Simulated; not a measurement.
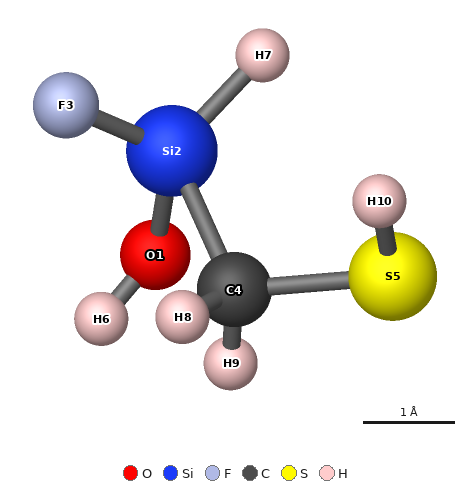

Figure 1. The input geometry of the first run (ball-and-stick view, seen at a tilt; atoms are numbered from 1 in the order of the input).

**CH5FOSSi: a changed input and its effect**

System: CH5FOSSi.
Method of the first run: RHF/def2-TZVP.

Text and figures count atoms from 1; the logs count them from 0 in places.

The input, the first run:
```yaml
crystal:
  periodic: [false, false, false]
  atoms:
    - { symbol: O, position_ang: [-0.754909, -0.490718, 0.810959] }
    - { symbol: Si, position_ang: [-0.793511, 0.425108, -0.515592] }
    - { symbol: F, position_ang: [-0.631939, 1.990835, -0.482938] }
    - { symbol: C, position_ang: [0.929984, -0.301914, -0.494503] }
    - { symbol: S, position_ang: [1.315172, -1.313887, -1.96345] }
    - { symbol: H, position_ang: [-0.208577, -0.26059, 1.541796] }
    - { symbol: H, position_ang: [-1.517796, 0.059716, -1.735379] }
    - { symbol: H, position_ang: [1.691543, 0.45728, -0.369633] }
    - { symbol: H, position_ang: [1.019489, -0.977641, 0.349109] }
    - { symbol: H, position_ang: [1.411329, -0.327238, -2.846092] }
basis:
  gaussian: { orbitals: def2-TZVP }
hamiltonian:
  xc: hf
output:
  forces: true
```

Launched with:
```bash
dft run input.yaml --threads 1 --pin off --max-ram 2560MiB --backend cpu --events-out ev --progress --plain --runs-dir out
```

Hardware: 1 thread of Intel Xeon @ 2.50GHz (Skylake/Cascade Lake), 32 GiB of memory available, shared host.

Output (the first run):
```
Engine: dft, x86_64-unknown-linux-gnu
Functional definition: HF
  exchange = exact_x
  correlation = 0
1462 factors; their error is unknown
mean field evaluation 1: about -24531.5636 eV, gradient 4.7e1 eV
mean field evaluation 2: about -24534.7173 eV, gradient 2.8e1 eV
mean field evaluation 4: about -24535.9946 eV, gradient 1.0e0 eV
mean field evaluation 8: about -24535.9993 eV, gradient 3.1e-2 eV
mean field -24536.33747259 eV, -901.6937707907 hartree, gradient 1.8e-5 eV, S^2 0.000000; 0 other end points of the search recorded, 0 dependent functions left out
the calculation of the forces begins
reference -24536.33747259 eV, -901.6937707907 hartree; 29, 29 occupied and 168, 168 virtual orbitals, 1462 factors
Total energy: -24536.33747259 eV, -901.6937707907 hartree
Atom 0 at    -0.754909    -0.490718     0.810959 Å, force    -6.180140     0.616332     3.346437 eV/Å
Atom 1 at    -0.793511     0.425108    -0.515592 Å, force     3.908970    -1.268197    -0.299302 eV/Å
Atom 2 at    -0.631939     1.990835    -0.482938 Å, force    -0.927169    -0.132856     0.533665 eV/Å
Atom 3 at     0.929984    -0.301914    -0.494503 Å, force     2.960989     0.740836    -2.764499 eV/Å
Atom 4 at     1.315172    -1.313887    -1.963450 Å, force     0.433036    -0.125714    -0.167399 eV/Å
Atom 5 at    -0.208577    -0.260590     1.541796 Å, force    -0.294220     0.076086    -0.058786 eV/Å
Atom 6 at    -1.517796     0.059716    -1.735379 Å, force    -0.784488     0.024902     0.695804 eV/Å
Atom 7 at     1.691543     0.457280    -0.369633 Å, force     0.423775     0.003058    -0.198577 eV/Å
Atom 8 at     1.019489    -0.977641     0.349109 Å, force     0.473789     0.106730    -1.008976 eV/Å
Atom 9 at     1.411329    -0.327238    -2.846092 Å, force    -0.014541    -0.041175    -0.078367 eV/Å
Dipole moment:    -0.229267     0.327532     0.327595 e Å
```

The input of the second run differs as follows (lines with − go, lines with + come):
```diff
-    - { symbol: S, position_ang: [1.315172, -1.313887, -1.96345] }
+    - { symbol: S, position_ang: [1.062722, -1.895258, -1.374218] }
-    - { symbol: H, position_ang: [1.691543, 0.45728, -0.369633] }
-    - { symbol: H, position_ang: [1.019489, -0.977641, 0.349109] }
-    - { symbol: H, position_ang: [1.411329, -0.327238, -2.846092] }
+    - { symbol: H, position_ang: [1.668418, 0.387554, -0.883463] }
+    - { symbol: H, position_ang: [1.211388, -0.51746, 0.53051] }
+    - { symbol: H, position_ang: [0.942419, -1.432064, -2.612264] }
```

Predict how the results change.

With the same method and basis, the second run lies 2.5 kcal/mol lower. The largest force goes from 7.055 to 6.722 eV/Å.

Output (the second run):
```
Engine: dft, x86_64-unknown-linux-gnu
Functional definition: HF
  exchange = exact_x
  correlation = 0
1462 factors; their error is unknown
mean field evaluation 1: about -24531.6228 eV, gradient 4.7e1 eV
mean field evaluation 2: about -24534.7877 eV, gradient 2.8e1 eV
mean field evaluation 4: about -24536.1032 eV, gradient 9.8e-1 eV
mean field evaluation 8: about -24536.4464 eV, gradient 7.3e-2 eV
mean field -24536.44638205 eV, -901.6977731396 hartree, gradient 1.9e-5 eV, S^2 0.000000; 0 other end points of the search recorded, 0 dependent functions left out
the calculation of the forces begins
reference -24536.44638205 eV, -901.6977731396 hartree; 29, 29 occupied and 168, 168 virtual orbitals, 1462 factors
Total energy: -24536.44638205 eV, -901.6977731396 hartree
Atom 0 at    -0.754909    -0.490718     0.810959 Å, force    -5.928064     0.260328     3.158729 eV/Å
Atom 1 at    -0.793511     0.425108    -0.515592 Å, force     3.960976    -1.401397    -0.190910 eV/Å
Atom 2 at    -0.631939     1.990835    -0.482938 Å, force    -0.924240    -0.146970     0.541618 eV/Å
Atom 3 at     0.929984    -0.301914    -0.494503 Å, force     2.971219     1.393112    -3.014046 eV/Å
Atom 4 at     1.062722    -1.895258    -1.374218 Å, force     0.038375     0.024924     0.008587 eV/Å
Atom 5 at    -0.208577    -0.260590     1.541796 Å, force    -0.455637     0.056670    -0.127412 eV/Å
Atom 6 at    -1.517796     0.059716    -1.735379 Å, force    -0.767435     0.026227     0.664360 eV/Å
Atom 7 at     1.668418     0.387554    -0.883463 Å, force     0.683357    -0.306574    -0.255846 eV/Å
Atom 8 at     1.211388    -0.517460     0.530510 Å, force     0.405968     0.122544    -0.769918 eV/Å
Atom 9 at     0.942419    -1.432064    -2.612264 Å, force     0.015481    -0.028864    -0.015162 eV/Å
Dipole moment:    -0.198983     0.354521     0.140985 e Å
```

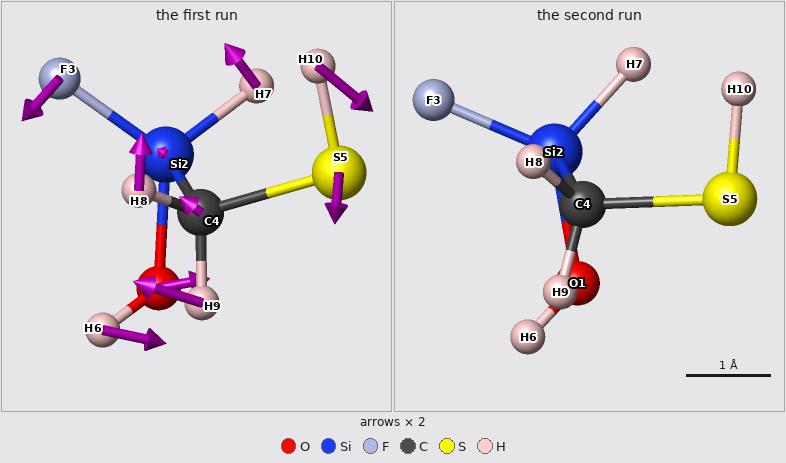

Figure 2. The two input geometries at one scale (ball-and-stick view, seen at a tilt). The pink arrows on the first give the shifts of the atoms after the best rigid fit, magnified 2 times. The largest moves after the best rigid fit, 0.47 Å, are those of H9 and H10. Largest moves by element: H 0.47 Å, F 0.37 Å, S 0.32 Å, O 0.32 Å, C 0.17 Å, Si 0.07 Å.

The two runs side by side:

```csv
quantity,the first run,the second run
outcome,converged,converged
total energy (hartree),−901.693771,−901.697773
largest force (eV/Å),7.055,6.722
basis functions,197,197
wall time (shared host),8.4 s,7.7 s
```
